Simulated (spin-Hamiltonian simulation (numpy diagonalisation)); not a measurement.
# Powder EPR of tetrahedral Co²⁺ at 9.8 GHz

A spin Hamiltonian for high-spin Co²⁺ in a tetrahedral site, solved numerically at 9.8 GHz and averaged over a powder, gives this EPR spectrum. It is a simulation with set parameters, not a fit to a sample.

Parameters: spin S = 3/2; g = 2.3473, 2.3175 and 2.3394 along x, y and z; D = 109000 MHz; E = 10900 MHz; A(⁵⁹Co) = 57.0 MHz; four neighbouring C atoms with an isotropic coupling of 33.8 MHz and a dipolar one of 1.80 MHz to ¹³C; line width 10 mT from peak to peak.

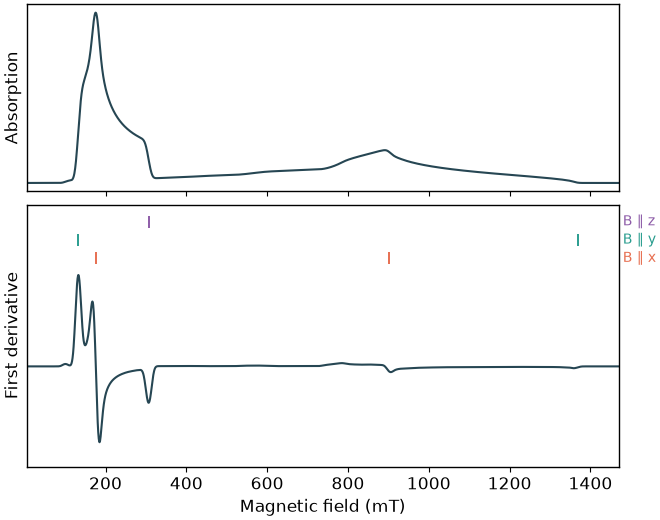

The marks above the curve show where single crystallites absorb with the field along the named axis, hyperfine splitting left out.

## Read from the plot

1. Which effective g values belong to the first line of each row of marks?

## Answers

1. 5.28 for a field along y (132 mT), 3.96 for a field along x (177 mT) and 2.27 for a field along z (308 mT). Where they differ from the true g of about 2.33, it is because the zero-field splitting outweighs the Zeeman energy at these fields.
